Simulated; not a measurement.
# Run report: ZnSe, single-point calculation

System: ZnSe (4 atoms in the cell).
Method: DFT, r2SCAN, plane waves, PAW.

The structure was built on a prototype by a generator. The run did not end well. The geometry comes from this level: r2SCAN. Figures and captions count atoms from 1; the log counts them from 0 in places.

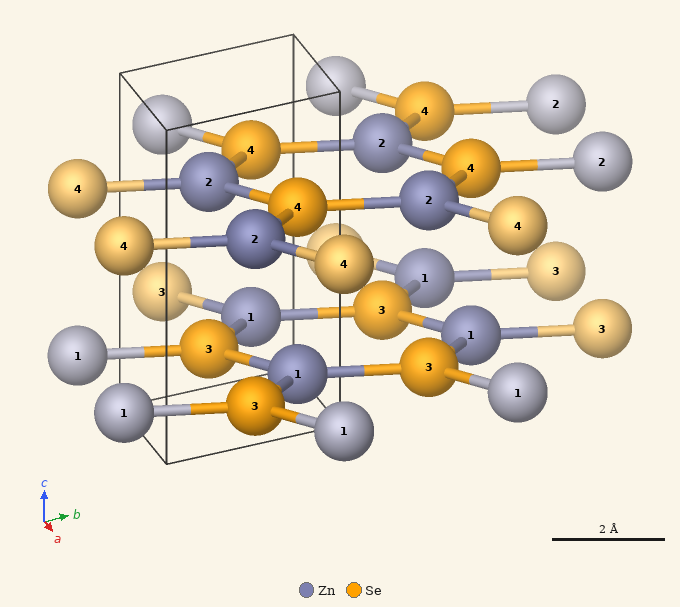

Figure 1. The structure (ball-and-stick view of the cell of the calculation, repeated 2 × 2 × 1, seen slightly off an axis; neighbours outside the cell are drawn fainter; atoms are numbered from 1 in the order of the input). Near neighbours in the crystal (not all of them lie inside the picture): Zn has 3 Se at 2.40 Å; Se has 3 Zn at 2.40 Å.

### The input
```yaml
crystal:
  lattice:
    - [4.1513888608, 0.0, 0.0]
    - [-2.0756944304, 3.5952082144, 0.0]
    - [0.0, 0.0, 6.1747439492]
  atoms:
    - { symbol: Zn, position: [0.3333333333, 0.6666666667, 0.25] }
    - { symbol: Zn, position: [0.6666666667, 0.3333333333, 0.75] }
    - { symbol: Se, position: [0.6666666667, 0.3333333333, 0.25] }
    - { symbol: Se, position: [0.3333333333, 0.6666666667, 0.75] }
kpoints:
  mp_grid: { grid: [6, 6, 4] }
hamiltonian:
  xc: r2scan
scf:
  occupations: { method: fixed }
dielectric: {}
```

Launch command:
```bash
dft run input.yaml --threads 2 --pin off --max-ram 2211MiB --backend cpu --events-out ev --progress --plain --runs-dir out
```

### What the program printed
```
Engine: dft, x86_64-unknown-linux-gnu
Pseudopotentials: kind: paw
Pseudopotential: Zn, paw, valence charge 12, recommended cutoff 500 eV (meta_gga), Zn.paw
Pseudopotential: Se, paw, valence charge 16, recommended cutoff 500 eV (meta_gga), Se.paw
Functional definition: r2SCAN
  parameter k0 = 0.174
  parameter k1 = 0.065
  parameter a1 = 4.9479
  exchange = r2scan_x(k0 = k0, k1 = k1, a1 = a1)
  correlation = r2scan_c
Crystal: 4 atoms, lattice volume = 92.159 Å³
Basis set: ecut = 500 eV, 2345 PW (Γ), exchange–correlation on 128×128×192 points (64 copies of the dense FFT grid, shifted against one another)
Bands: 34, of which v1, the nominal top of the filled ones, is band 28 counted from 1 (27 counted from 0)
Symmetry: 24 space group operations
k-points: 47 of 144 (irreducible under 2 space group operations, time reversal used)
Non-local potential: Zn, projectors of the file, l = 0: 2, l = 1: 2, l = 2: 3, l = 3: 1
Non-local potential: Se, projectors of the file, l = 0: 2, l = 1: 2, l = 2: 3, l = 3: 1
PAW form: soft (Blöchl's): semilocal exchange-correlation on the pseudo side does not see the compensation charge
PAW frozen core: Zn, regenerated for the run's functional (the file was generated under x = pbe(κ = 0.804, μ = 0.2195149727645171), c = pbe(β = 0.06672455060314922))
PAW frozen core: Se, regenerated for the run's functional (the file was generated under x = pbe(κ = 0.804, μ = 0.2195149727645171), c = pbe(β = 0.06672455060314922))
PAW one-centre angular grid: Zn, 590 points (default); XC on 261 of its mesh's 2673 points in the sphere
PAW one-centre angular grid: Se, 590 points (default); XC on 160 Gauss nodes
Initial density: superposition of atomic densities (neutral atoms: chi_scale 0, normalization atom), corrected by the library's trained network
Initial wavefunctions: pseudopotential atomic-orbital guess
Functional: x = r2scan, c = r2scan; τ floored in thin density (d = 2e-4 eV/Å³)
SCF iter   1: F=—  HF=-17610.223994 eV  |F-HF|=—  |Δ(HF+E_count)|=         —  Δρ=1.40e-2  dr2=8.49e-2  dr2_τ=1.23e-2  ethr=1.77e-3  ⟨swp⟩=4.8  Hψ=5916  notcnv=0  defer=187
preconditioner: auto → Resta (q_TF=auto, 2.511 Å⁻¹)  ε∞=4.9  [insulator: Δε(μ)=0.806 eV  Ē_g=11.808 eV  n_scr=22 (ndim 8)  ℏωp=23.2 eV  f_vac=0.120  ε∞_Penn≈4.9]
SCF iter   2: F=—  HF=-17610.218472 eV  |F-HF|=—  |Δ(HF+E_count)|=   5.52e-3  Δρ=2.38e-3  dr2=5.95e-3  dr2_τ=3.90e-4  ethr=1.52e-4  ⟨swp⟩=2.1  Hψ=2826  notcnv=0  defer=187
SCF iter   3: F=—  HF=-17610.216750 eV  |F-HF|=—  |Δ(HF+E_count)|=   1.72e-3  Δρ=3.10e-3  dr2=4.94e-3  dr2_τ=2.41e-5  ethr=1.06e-5  ⟨swp⟩=2.0  Hψ=2372  notcnv=0  defer=188
SCF iter   4: F=—  HF=-17610.216542 eV  |F-HF|=—  |Δ(HF+E_count)|=   2.08e-4  Δρ=1.06e-3  dr2=7.81e-4  dr2_τ=7.21e-6  ethr=8.83e-6  ⟨swp⟩=3.0  Hψ=2918  notcnv=0  defer=187
SCF iter   5: F=—  HF=-17610.216465 eV  |F-HF|=—  |Δ(HF+E_count)|=   7.70e-5  Δρ=2.35e-4  dr2=5.75e-5  dr2_τ=9.86e-7  ethr=1.39e-6  ⟨swp⟩=3.0  Hψ=2936  notcnv=0  defer=187
SCF iter   6: F=—  HF=-17610.216495 eV  |F-HF|=—  |Δ(HF+E_count)|=   3.05e-5  Δρ=9.28e-5  dr2=7.34e-6  dr2_τ=4.04e-8  ethr=1.03e-7  ⟨swp⟩=2.0  Hψ=2363  notcnv=0  defer=73
SCF iter   7: F=—  HF=-17610.216498 eV  |F-HF|=—  |Δ(HF+E_count)|=   2.50e-6  Δρ=1.01e-5  dr2=1.85e-7  dr2_τ=3.39e-9  ethr=1.31e-8  ⟨swp⟩=2.0  Hψ=2371  notcnv=0  defer=73
SCF iter   8: F=—  HF=-17610.216498 eV  |F-HF|=—  |Δ(HF+E_count)|=   2.37e-7  Δρ=3.79e-6  dr2=2.27e-8  dr2_τ=3.75e-10  ethr=3.31e-10  ⟨swp⟩=2.0  Hψ=2169  notcnv=0  defer=73
SCF iter   9: F=—  HF=-17610.216498 eV  |F-HF|=—  |Δ(HF+E_count)|=   9.31e-9  Δρ=1.00e-6  dr2=9.31e-10  dr2_τ=1.04e-11  ethr=4.06e-11  ⟨swp⟩=2.0  Hψ=2371  notcnv=0  defer=73
SCF iter  10: F=-17610.216498 eV  HF=-17610.216498 eV  |F-HF|=2.18e-11  |Δ(HF+E_count)|=  6.37e-10  Δρ=1.56e-7  dr2=2.53e-11  dr2_τ=4.71e-13  ethr=1.00e-12  ⟨swp⟩=7.8  Hψ=5838  notcnv=0
SCF 1 converged in 10 iterations: F = -17610.216498 eV  dr2 = 2.53e-11
  greatest PAW one-centre occupation: 1.000 electrons in one spin orbital (limit 2), on the Se atom at site 3 (counted from 0), in its partial waves of l = 2
DFPT response loops at Γ: preconditioner auto → Resta (q_TF=auto, 2.511 Å⁻¹)  ε∞=8.4 (no band partly filled); β = 1.00, the filter's whole step (`scf.mixing.beta` (0.50) is not read by the response loops at its default; to damp them type it under 1.00, their step now; it binds the ground state too); Broyden in place of MSR1
── the response to a field inside a basis, on 12×12×8 k-points: an SCF that follows is theirs, and a resumed run solves both again ──
Bands: 29, of which v1, the nominal top of the filled ones, is band 28 counted from 1 (27 counted from 0)
k-points: 168
Initial density: handed on by an earlier stage of this run
Initial wavefunctions: pseudopotential atomic-orbital guess (no wavefunctions were taken with the density)
Eigensolver: Dense (168 Hₖ)
SCF iter   1: F=—  HF=-17610.188246 eV  |F-HF|=—  |Δ(HF+E_count)|=         —  Δρ=1.74e-4  dr2=1.58e-5  dr2_τ=3.02e-6  ethr=1.00e-1
preconditioner: auto → Resta (q_TF=auto, 2.511 Å⁻¹)  ε∞=7.1  [insulator: Δε(μ)=1.003 eV  Ē_g=9.428 eV  n_scr=22 (ndim 8)  ℏωp=23.2 eV  f_vac=0.120  ε∞_Penn≈7.1]
SCF iter   2: F=—  HF=-17610.188251 eV  |F-HF|=—  |Δ(HF+E_count)|=   5.37e-6  Δρ=1.64e-4  dr2=1.12e-5  dr2_τ=4.75e-7  ethr=2.81e-8
SCF iter   3: F=—  HF=-17610.188253 eV  |F-HF|=—  |Δ(HF+E_count)|=   2.02e-6  Δρ=6.66e-5  dr2=2.40e-6  dr2_τ=1.40e-7  ethr=2.00e-8
SCF iter   4: F=—  HF=-17610.188254 eV  |F-HF|=—  |Δ(HF+E_count)|=   1.04e-6  Δρ=1.76e-5  dr2=3.41e-7  dr2_τ=7.61e-9  ethr=4.28e-9
SCF iter   5: F=-17610.188254 eV  HF=-17610.188254 eV  |F-HF|=2.36e-9  |Δ(HF+E_count)|=   3.67e-8  Δρ=4.82e-6  dr2=2.88e-8  dr2_τ=1.19e-9  ethr=6.09e-10
SCF 1 converged in 5 iterations: F = -17610.188254 eV  dr2 = 2.88e-8
  greatest PAW one-centre occupation: 1.000 electrons in one spin orbital (limit 2), on the Se atom at site 2 (counted from 0), in its partial waves of l = 2
DFPT response loops at Γ: preconditioner auto → Resta (q_TF=auto, 2.511 Å⁻¹)  ε∞=7.7 (no band partly filled); β = 1.00, the filter's whole step (`scf.mixing.beta` (0.50) is not read by the response loops at its default; to damp them type it under 1.00, their step now; it binds the ground state too); Broyden in place of MSR1
Step cancelled. What follows is not a result of the run: it is the report of the run's own solve, on kpoints, which converged after 10 SCF iterations.
Free energy (F): -17610.216498 eV
Harris-Foulkes:  -17610.216498 eV  (|F-HF|=2.18e-11)
Internal energy: -17610.216498 eV  (E = F + TS)
E sigma→0 (E₀):  -17610.216498 eV
Fermi energy:    6.685553 eV
--- Per-component energies (eV) ---
  E_band       = -805.902374
  E_kinetic    = 498.883691
  E_local      = -8836.477803  (includes V_loc(G=0)·N_el)
  E_nonlocal   = 46.842028
  E_hartree    = 4098.190203
  E_xc         = -443.743565
  E_vxc        = -317.352422  (∫ρ·V_xc dr)
  E_paw        = -7552.072824  (= ΣΔE_a)
  E_vpaw       = -410.146711  (= ΣTr[D̂ρ^β])
  E_aug_tail   = -0.000528  (compensation charges beyond the density's cutoff)
  E_vtau       = 15.968998  (kinetic-family band-sum trace: ∫τ·v_τ [+ j·A + Jᵃ·Aᵃ] dr)
  E_ewald      = -5417.942923
  E_core_change = -3.894778  (= ΣΔE_core)
  E_smearing   = -0.000000  (= −TS)
  E_closure    = 0.000000  (closes the sum)
  Σ components = -17610.216498   (vs F -17610.216498, Δ=0.00e0)
--- Band table (eV; the first three rows and the last of 47) ---
  k-point 0: bands = ["-41.1501", "-41.1501", "-41.1501", "-41.1501", "-41.0706", "-41.0706", "-41.0702", "-41.0702", "-41.0517", "-41.0517", "-7.2900", "-6.3974", "-0.6044", "-0.6044", "-0.5823", "-0.5823", "-0.1702", "-0.1628", "-0.1628", "-0.0928", "-0.0928", "0.1543", "2.2426", "5.1698", "5.1698", "5.9829", "5.9829", "6.6856", "7.5278", "8.1373", "12.0976", "12.0976", "13.4422", "13.4422"]
  k-point 1: bands = ["-41.1501", "-41.1501", "-41.1501", "-41.1501", "-41.0706", "-41.0706", "-41.0703", "-41.0703", "-41.0517", "-41.0517", "-7.1731", "-6.5438", "-0.6040", "-0.6040", "-0.5888", "-0.5888", "-0.1778", "-0.1499", "-0.1499", "-0.1007", "-0.1007", "-0.0038", "2.8452", "5.2833", "5.2833", "5.5879", "5.8589", "5.8589", "7.8631", "9.0183", "12.1502", "12.1502", "13.0649", "13.0649"]
  k-point 2: bands = ["-41.1501", "-41.1501", "-41.1501", "-41.1501", "-41.0704", "-41.0704", "-41.0704", "-41.0704", "-41.0517", "-41.0517", "-6.8731", "-6.8731", "-0.5994", "-0.5994", "-0.5994", "-0.5994", "-0.1535", "-0.1535", "-0.1228", "-0.1228", "-0.1228", "-0.1228", "4.1231", "4.1231", "5.5657", "5.5657", "5.5657", "5.5657", "8.7633", "8.7633", "12.4671", "12.4671", "12.4671", "12.4671"]
  k-point 46: bands = ["-41.1502", "-41.1501", "-41.1500", "-41.1500", "-41.0706", "-41.0705", "-41.0704", "-41.0703", "-41.0515", "-41.0515", "-6.4523", "-6.2126", "-0.4415", "-0.4300", "-0.3214", "-0.3071", "-0.2733", "-0.2569", "-0.1818", "-0.1088", "-0.0382", "0.0647", "1.5213", "1.8572", "3.2219", "4.0730", "4.7007", "5.9008", "10.4106", "10.8182", "12.1936", "12.6773", "13.4665", "14.0105"]
End of that report.
Error: SIGTERM received: cancelled by the caller after 168 completed visits to k-points in the stopped stage of the field's basis
```

### Outcome

```json
{"quantity": "outcome", "value": "stopped at the time limit"}
{"quantity": "space group (tolerance 0.01 Å)", "value": "P6₃/mmc (194)"}
{"quantity": "hardware", "value": "2 threads of Intel Xeon @ 2.50GHz (Skylake/Cascade Lake), 189 GiB of memory available, shared host"}
{"quantity": "wall time", "value": "6.2 min (CPU time 11 min)"}
{"quantity": "peak memory", "value": "2 GiB"}
```

### What went wrong

The run was cut off by its time limit, so the output is incomplete.
